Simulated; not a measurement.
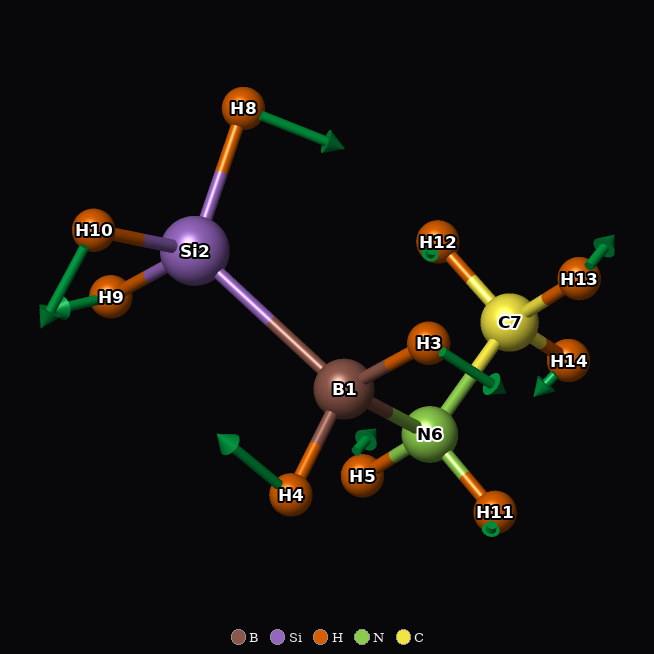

The arrows show one normal mode. Harmonic vibrations computed with RKS PBE0-D4/def2-TZVP at a stationary point of the same level.

Q: What kind of motion is it?

A: Mostly angle bending.

Q: Estimate its harmonic wavenumber.

A: 945 cm⁻¹; it is mode 14 of 36 counted from the lowest.

Cost: the PBE0-D4/def2-TZVP vibrational analysis behind this (14 atoms in its input) took 2.8 min of wall time on 4 threads of Arm Neoverse V1. The host was shared, and the program was a development build.
